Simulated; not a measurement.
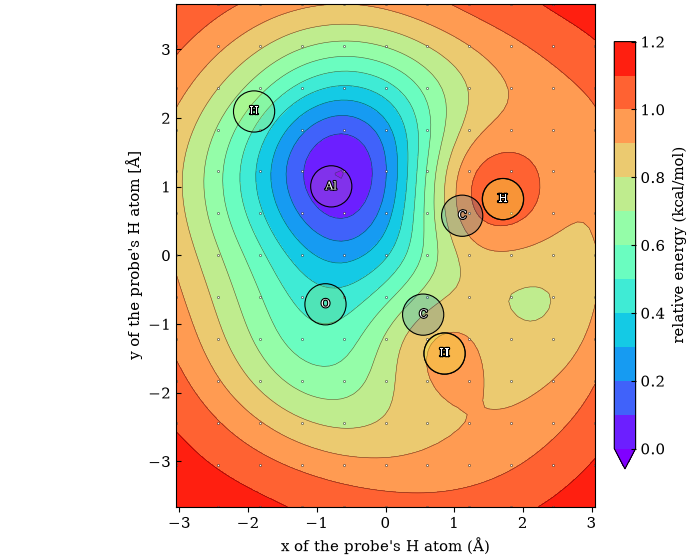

Energy landscape of C₂H₅AlO (SMILES C1[CH2][AlH][O]1) with the probe H. The probe is moved over a plane parallel to the molecule's main plane, 2.99 Å above it. Coordinates scanned: (1) x of the probe's H atom; (2) y of the probe's H atom. Nothing is relaxed (molecule and probe rigid). The grid has 11 × 13 points. Points are written as (first, second). Energies: kcal/mol, counted from the lowest grid point. Computed with UKS BHLYP-D4/def2-SVP.

The picture shows filled contours, dots at the grid points, labelled circles for the molecule's atoms, projected on the plane. Between grid points the surface is interpolated. 

Q: Summarise what can be read from the map.

A: The lowest grid point is at (−0.61 Å, 1.22 Å) [nearest 1 Al at 3.00 Å]. There is a further well near (1.83 Å, −0.61 Å) [nearest 1 H at 2.46 Å] (0.80 kcal/mol above the lowest at that grid point). The highest grid point, (−3.05 Å, −3.66 Å), lies 1.17 kcal/mol above the lowest. On the interpolated surface the easiest way out of the lowest well to the well at about (2.10 Å, −0.67 Å) passes a barrier of about 0.82 kcal/mol. Fitted over the points near the minimum, the curvatures are about 0.026 and 0.038 eV/Å² along the soft and the stiff direction.

Grid values (kcal/mol):

| y of the probe's H atom ↓, x of the probe's H atom → | −3.05 | −2.44 | −1.83 | −1.22 | −0.61 | 0.00 | 0.61 | 1.22 | 1.83 | 2.44 | 3.05 |
| --- | --- | --- | --- | --- | --- | --- | --- | --- | --- | --- | --- |
| 3.66 | 1.09 | 1.03 | 0.97 | 0.92 | 0.90 | 0.92 | 0.97 | 1.02 | 1.07 | 1.11 | 1.14 |
| 3.05 | 1.02 | 0.92 | 0.82 | 0.72 | 0.67 | 0.71 | 0.80 | 0.90 | 0.98 | 1.04 | 1.09 |
| 2.44 | 0.94 | 0.80 | 0.64 | 0.47 | 0.39 | 0.46 | 0.64 | 0.81 | 0.91 | 0.96 | 1.03 |
| 1.83 | 0.87 | 0.69 | 0.46 | 0.22 | 0.12 | 0.26 | 0.57 | 0.84 | 0.94 | 0.94 | 0.97 |
| 1.22 | 0.83 | 0.63 | 0.37 | 0.11 | 0.00 | 0.19 | 0.61 | 0.97 | 1.04 | 0.97 | 0.94 |
| 0.61 | 0.84 | 0.65 | 0.42 | 0.18 | 0.08 | 0.25 | 0.63 | 0.97 | 1.03 | 0.94 | 0.92 |
| 0.00 | 0.88 | 0.71 | 0.53 | 0.34 | 0.27 | 0.39 | 0.64 | 0.84 | 0.88 | 0.86 | 0.89 |
| −0.61 | 0.93 | 0.77 | 0.61 | 0.47 | 0.44 | 0.57 | 0.75 | 0.83 | 0.80 | 0.80 | 0.89 |
| −1.22 | 0.97 | 0.83 | 0.67 | 0.55 | 0.56 | 0.71 | 0.88 | 0.90 | 0.83 | 0.84 | 0.94 |
| −1.83 | 1.03 | 0.91 | 0.77 | 0.66 | 0.65 | 0.77 | 0.89 | 0.91 | 0.88 | 0.90 | 1.00 |
| −2.44 | 1.09 | 1.01 | 0.91 | 0.82 | 0.78 | 0.81 | 0.87 | 0.90 | 0.92 | 0.97 | 1.05 |
| −3.05 | 1.14 | 1.09 | 1.04 | 0.98 | 0.93 | 0.92 | 0.93 | 0.95 | 0.99 | 1.05 | 1.11 |
| −3.66 | 1.17 | 1.15 | 1.12 | 1.09 | 1.06 | 1.04 | 1.04 | 1.05 | 1.08 | 1.11 | 1.15 |

Each point was launched as `dft run input.yaml --threads 1 --pin off --max-ram 2560MiB --backend cpu --events-out ev --progress --plain --runs-dir out`. The whole map (143 points run) took 15 min on 1 thread of Intel(R) Xeon(R) Processor, on a shared host.
